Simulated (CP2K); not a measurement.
# Core excitations of acetylacetone enol, part 2 of 2

Where do the core excitations of acetylacetone enol lie (C K edge), and which settings decide that?

CP2K 2026.2; core excitations of acetylacetone enol by linear-response TDDFT with core-valence separation.

So far. Step 2 (Relaxing the start structure): The optimisation converged. Bond lengths (Å): C1–C2 1.521, C2–O3 1.239, C2–C4 1.465, C4–C5 1.362, C5–C6 1.488, C5–O7 1.365, C–H 1.092 to 1.101, O–H 0.977.

## (4) GW2X correction, C K edge

Level of this step: core excitations by linear-response TDDFT with core-valence separation, all-electron GAPW, PBEh(45%), GW2X correction of the core level (CP2K).

Changed: GW2X switched on. The orbitals of the earlier run with this functional and basis are copied in, so most of the SCF is skipped.

run.inp

```
&GLOBAL
  PROJECT mol
  RUN_TYPE ENERGY
  PRINT_LEVEL LOW
  PREFERRED_DIAG_LIBRARY SCALAPACK
&END GLOBAL
&FORCE_EVAL
  &DFT
    BASIS_SET_FILE_NAME EMSL_BASIS_SETS
    POTENTIAL_FILE_NAME POTENTIAL
    AUTO_BASIS RI_XAS MEDIUM
    CHARGE 0
    &MGRID
      CUTOFF 300
      REL_CUTOFF 50
      NGRIDS 5
    &END MGRID
    &QS
      METHOD GAPW
    &END QS
    &POISSON
      PERIODIC NONE
      PSOLVER WAVELET
    &END POISSON
    &SCF
      SCF_GUESS RESTART
      EPS_SCF 1.0E-07
      MAX_SCF 60
    &END SCF
    &XC
      &XC_FUNCTIONAL
        &HYB_GGA_XC_PBEH
          _BETA 0.45
        &END HYB_GGA_XC_PBEH
      &END XC_FUNCTIONAL
      &HF
        FRACTION 0.45
        &MEMORY
          MAX_MEMORY 6000
        &END MEMORY
      &END HF
    &END XC
    &XAS_TDP
      &DONOR_STATES
        DEFINE_EXCITED BY_INDEX
        ATOM_LIST 1 2 4 5 6
        STATE_TYPES 1s 1s 1s 1s 1s
        N_SEARCH 7
        LOCALIZE
      &END DONOR_STATES
      TAMM_DANCOFF T
      N_EXCITED 30
      GRID C 150 200
      &KERNEL
        RI_REGION 3
        &XC_FUNCTIONAL
          &HYB_GGA_XC_PBEH
            _BETA 0.45
          &END HYB_GGA_XC_PBEH
        &END XC_FUNCTIONAL
        &EXACT_EXCHANGE
          FRACTION 0.45
        &END EXACT_EXCHANGE
      &END KERNEL
      &GW2X
      &END GW2X
    &END XAS_TDP
    &LOCALIZE
    &END LOCALIZE
  &END DFT
  &SUBSYS
    &CELL
      ABC 14 14 14
      PERIODIC NONE
    &END CELL
    &TOPOLOGY
      &CENTER_COORDINATES
      &END CENTER_COORDINATES
    &END TOPOLOGY
    &COORD
      C     2.527231   -0.075637    0.217589
      C     1.082209   -0.499185    0.002561
      O     0.802134   -1.686629   -0.215062
      C     0.090331    0.576459    0.070137
      C    -1.257463    0.422014   -0.047741
      C    -2.021333   -0.833844   -0.281006
      O    -2.098298    1.492851    0.048062
      H     2.846147    0.603202   -0.587565
      H     2.637490    0.473809    1.164108
      H     3.174475   -0.958854    0.224438
      H     0.473864    1.585925    0.246931
      H    -2.793639   -0.938138    0.494686
      H    -2.545556   -0.767055   -1.246461
      H    -1.349825   -1.695162   -0.282258
      H    -1.567766    2.300243    0.191582
    &END COORD
    &KIND C
      BASIS_SET aug-cc-pVDZ
      POTENTIAL ALL
    &END KIND
    &KIND O
      BASIS_SET aug-cc-pVDZ
      POTENTIAL ALL
    &END KIND
    &KIND H
      BASIS_SET aug-cc-pVDZ
      POTENTIAL ALL
    &END KIND
  &END SUBSYS
&END FORCE_EVAL
```

The run is started by

```sh
OMP_NUM_THREADS=2 cp2k.psmp -i run.inp -o run.out
```

Numbers of over 12 decimals in the logs are rounded to 6 here.

Output:

```text
 [... SCF ...]
 Total energy:                                              -345.460636
 [...]
  # Start of calculations for donor state of type 1s for atom   4 of kind C
    The following localized MO(s) have been associated with the donor state(s)
    based on the overlap with the components of a minimal STO basis:
                                             Spin   MO index     overlap(sum)
                                                1          5          0.98141
    The next best overlap for spin 1 is 0.00000 for MO with index    1
    Mulliken population analysis retricted to the associated MO(s) yields:
                                                  Spin  MO index     charge
                                                     1         5      0.980
    - GW2X correction for donor MO with spin  1 and MO index    5:
                             iteration                convergence (eV)
                                     1                       11.443475
                                     2                        1.860437
                                     3                        0.020753
                                     4                        0.000002
      Final GW2X shift for this donor MO (eV):   5.778840
    Calculations done:
    First singlet XAS excitation energy (eV):                286.991131
    Ionization potentials for XPS (GW2X):                    291.707391
  # Start of calculations for donor state of type 1s for atom   5 of kind C
    The following localized MO(s) have been associated with the donor state(s)
    based on the overlap with the components of a minimal STO basis:
                                             Spin   MO index     overlap(sum)
                                                1          3          0.98536
    The next best overlap for spin 1 is 0.00000 for MO with index    1
    Mulliken population analysis retricted to the associated MO(s) yields:
                                                  Spin  MO index     charge
                                                     1         3      0.985
    - GW2X correction for donor MO with spin  1 and MO index    3:
                             iteration                convergence (eV)
[...]
Final GW2X shift for this donor MO (eV):   5.920912
    Calculations done:
    First singlet XAS excitation energy (eV):                288.238274
    Ionization potentials for XPS (GW2X):                    294.584265
  # Computing the RI 3-center Exchange integrals for batch    2(/   3) of 1 atoms of kind: C
  # Start of calculations for donor state of type 1s for atom   6 of kind C
    The following localized MO(s) have been associated with the donor state(s)
    based on the overlap with the components of a minimal STO basis:
                                             Spin   MO index     overlap(sum)
[...]
The next best overlap for spin 1 is 0.00000 for MO with index    1
    Mulliken population analysis retricted to the associated MO(s) yields:
                                                  Spin  MO index     charge
[...]
- GW2X correction for donor MO with spin  1 and MO index    7:
                             iteration                convergence (eV)
[...]
Final GW2X shift for this donor MO (eV):   6.484845
    Calculations done:
    First singlet XAS excitation energy (eV):                288.815136
    Ionization potentials for XPS (GW2X):                    292.321023
  # Computing the RI 3-center Exchange integrals for batch    3(/   3) of 2 atoms of kind: C
  # Start of calculations for donor state of type 1s for atom   1 of kind C
    The following localized MO(s) have been associated with the donor state(s)
    based on the overlap with the components of a minimal STO basis:
                                             Spin   MO index     overlap(sum)
[...]
The next best overlap for spin 1 is 0.00000 for MO with index    1
    Mulliken population analysis retricted to the associated MO(s) yields:
                                                  Spin  MO index     charge
[...]
- GW2X correction for donor MO with spin  1 and MO index    6:
                             iteration                convergence (eV)
[...]
Final GW2X shift for this donor MO (eV):   6.411514
    Calculations done:
    First singlet XAS excitation energy (eV):                288.973091
    Ionization potentials for XPS (GW2X):                    292.306077
  # Start of calculations for donor state of type 1s for atom   2 of kind C
    The following localized MO(s) have been associated with the donor state(s)
    based on the overlap with the components of a minimal STO basis:
                                             Spin   MO index     overlap(sum)
                                                1          4          0.98755
    The next best overlap for spin 1 is 0.00000 for MO with index    1
    Mulliken population analysis retricted to the associated MO(s) yields:
                                                  Spin  MO index     charge
                                                     1         4      0.987
    - GW2X correction for donor MO with spin  1 and MO index    4:
                             iteration                convergence (eV)
[...]
3                        0.012105
                                     4                        0.000001
      Final GW2X shift for this donor MO (eV):   6.381391
    Calculations done:
    First singlet XAS excitation energy (eV):                288.382914
    Ionization potentials for XPS (GW2X):                    294.774661
  !===========================================================================!
  !     End of TDDFPT driven X-rays absorption spectroscopy calculations      !
  !===========================================================================!
 ENERGY| Total FORCE_EVAL ( QS ) energy [hartree]           -343.738165
```

Wall time 49 s (2 threads of Arm Neoverse V2, shared host); peak memory 3.2 GiB.

The closing ENERGY line (-343.738 Ha) differs from the SCF total energy (-345.461 Ha); it is printed after the GW2X step and isn't used here.

Against PBEh(45%) in aug-cc-pVDZ, the leading lines move by +6.41 eV (C1, to 290.76), +6.38 eV (C2, to 288.38), +5.78 eV (C4, to 286.99), +5.92 eV (C5, to 288.24) and +6.48 eV (C6, to 291.19).

| atom | GW2X shift (eV) | core ionisation energy (eV) | leading line (eV) | term value (eV) |
| --- | --- | --- | --- | --- |
| C1 | 6.41 | 292.31 | 290.76 | 1.55 |
| C2 | 6.38 | 294.77 | 288.38 | 6.39 |
| C4 | 5.78 | 291.71 | 286.99 | 4.72 |
| C5 | 5.92 | 294.58 | 288.24 | 6.34 |
| C6 | 6.48 | 292.32 | 291.19 | 1.13 |

## (5) Another basis, C K edge

Changed: basis from aug-cc-pVDZ to 6-31G*.

run.inp

```
&GLOBAL
  PROJECT mol
  RUN_TYPE ENERGY
  PRINT_LEVEL LOW
  PREFERRED_DIAG_LIBRARY SCALAPACK
&END GLOBAL
&FORCE_EVAL
  &DFT
    BASIS_SET_FILE_NAME EMSL_BASIS_SETS
    POTENTIAL_FILE_NAME POTENTIAL
    AUTO_BASIS RI_XAS MEDIUM
    CHARGE 0
    &MGRID
      CUTOFF 300
      REL_CUTOFF 50
      NGRIDS 5
    &END MGRID
    &QS
      METHOD GAPW
    &END QS
    &POISSON
      PERIODIC NONE
      PSOLVER WAVELET
    &END POISSON
    &SCF
      SCF_GUESS ATOMIC
      EPS_SCF 1.0E-07
      MAX_SCF 60
    &END SCF
    &XC
      &XC_FUNCTIONAL
        &HYB_GGA_XC_PBEH
          _BETA 0.45
        &END HYB_GGA_XC_PBEH
      &END XC_FUNCTIONAL
      &HF
        FRACTION 0.45
        &MEMORY
          MAX_MEMORY 6000
        &END MEMORY
      &END HF
    &END XC
    &XAS_TDP
      &DONOR_STATES
        DEFINE_EXCITED BY_INDEX
        ATOM_LIST 1 2 4 5 6
        STATE_TYPES 1s 1s 1s 1s 1s
        N_SEARCH 7
        LOCALIZE
      &END DONOR_STATES
      TAMM_DANCOFF T
      N_EXCITED 30
      GRID C 150 200
      &KERNEL
        RI_REGION 3
        &XC_FUNCTIONAL
          &HYB_GGA_XC_PBEH
            _BETA 0.45
          &END HYB_GGA_XC_PBEH
        &END XC_FUNCTIONAL
        &EXACT_EXCHANGE
          FRACTION 0.45
        &END EXACT_EXCHANGE
      &END KERNEL
    &END XAS_TDP
    &LOCALIZE
    &END LOCALIZE
  &END DFT
  &SUBSYS
    &CELL
      ABC 14 14 14
      PERIODIC NONE
    &END CELL
    &TOPOLOGY
      &CENTER_COORDINATES
      &END CENTER_COORDINATES
    &END TOPOLOGY
    &COORD
      C     2.527231   -0.075637    0.217589
      C     1.082209   -0.499185    0.002561
      O     0.802134   -1.686629   -0.215062
      C     0.090331    0.576459    0.070137
      C    -1.257463    0.422014   -0.047741
      C    -2.021333   -0.833844   -0.281006
      O    -2.098298    1.492851    0.048062
      H     2.846147    0.603202   -0.587565
      H     2.637490    0.473809    1.164108
      H     3.174475   -0.958854    0.224438
      H     0.473864    1.585925    0.246931
      H    -2.793639   -0.938138    0.494686
      H    -2.545556   -0.767055   -1.246461
      H    -1.349825   -1.695162   -0.282258
      H    -1.567766    2.300243    0.191582
    &END COORD
    &KIND C
      BASIS_SET 6-31G*
      POTENTIAL ALL
    &END KIND
    &KIND O
      BASIS_SET 6-31G*
      POTENTIAL ALL
    &END KIND
    &KIND H
      BASIS_SET 6-31G*
      POTENTIAL ALL
    &END KIND
  &END SUBSYS
&END FORCE_EVAL
```

Output:

```text
 [... SCF ...]
 Total energy:                                              -345.400943
 [...]
  # Start of calculations for donor state of type 1s for atom   4 of kind C
    The following localized MO(s) have been associated with the donor state(s)
    based on the overlap with the components of a minimal STO basis:
                                             Spin   MO index     overlap(sum)
                                                1          5          0.99736
[...]
Mulliken population analysis retricted to the associated MO(s) yields:
                                                  Spin  MO index     charge
                                                     1         4      1.000
    Calculations done:
    First singlet XAS excitation energy (eV):                282.043647
  !===========================================================================!
  !     End of TDDFPT driven X-rays absorption spectroscopy calculations      !
  !===========================================================================!
 ENERGY| Total FORCE_EVAL ( QS ) energy [hartree]           -345.400943
```

Elapsed: 38 s, on 2 threads; peak memory 1.5 GiB; 65 s of CPU time.

Against PBEh(45%) in aug-cc-pVDZ, the leading lines move by +0.04 eV (C2, to 282.04), +0.06 eV (C4, to 281.27) and +0.05 eV (C5, to 282.37). For C1 and C6 the rule picks another line of the list in the two runs, so no shift is given. The next line of C2 over the strength cut lies 5.26 eV higher, against 4.90.

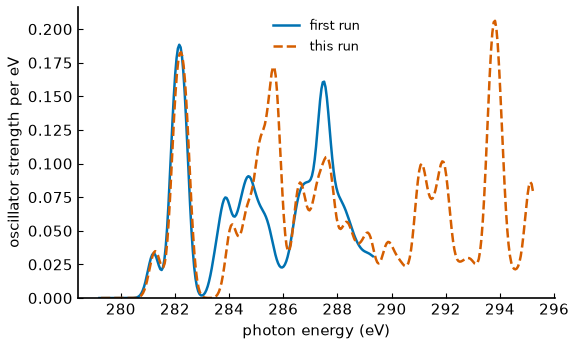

This run beside the first.

## (6) The C K edge level by level

| level | exact exchange (%) | C1 (eV) | C2 (eV) | C4 (eV) | C5 (eV) | C6 (eV) |
| --- | --- | --- | --- | --- | --- | --- |
| PBEh(45%) | 45 | 284.35* | 282.00 | 281.21 | 282.32 | 284.71* |
| PBEh(45%) + GW2X | 45 | 290.76* | 288.38 | 286.99 | 288.24 | 291.19* |

Leading lines; a star marks one with a weaker line over the strength cut below it.

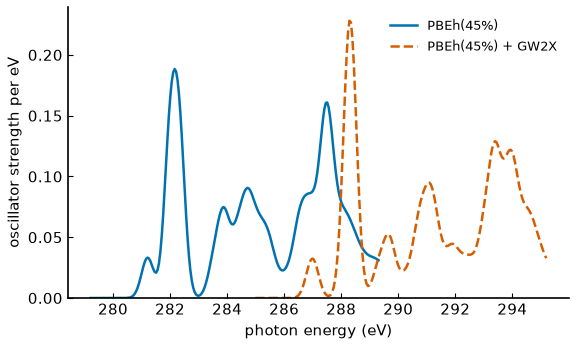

The spectrum at each level.

## (7) Summary of results

| Property | Result |
| --- | --- |
| C 1s ionisation energy, PBEh(45%) + GW2X | C1 292.31, C2 294.77, C4 291.71, C5 294.58 and C6 292.32 eV |
| C K edge, leading lines, PBEh(45%) + GW2X | C1 290.76 eV, C2 288.38 eV, C4 286.99 eV, C5 288.24 eV and C6 291.19 eV |

What this shows: At PBEh(45%) + GW2X the leading lines run from C4 (bonded to 2 C and H) to C6 (bonded to C and 3 H) over 4.20 eV. Not shown: PBE at the C K edge, which gave a spurious low root or one that runs against the share of exact exchange. Lines are vertical, at one geometry, with no vibrational structure. GW2X ionisation energies and lines can be off by 1 to 2 eV either way, and a good line position may hide errors that cancel. These values hold no scalar relativity, about 0.1 eV for C 1s. Rydberg lines, and the discretised continuum above threshold, depend on the basis and the box.

[Banner, clock and machine lines of the logs are left out without a mark of their own.]

[Logs are printed without paths, hosts, clocks, repeated set-up lines and the standing remarks that a program may print on its own settings, such as how far it seeks lower states.]

[Hosts, paths, dates, database ids (printed as entryN), source tags and the programs' standing remarks are cut or masked in the printed files.]
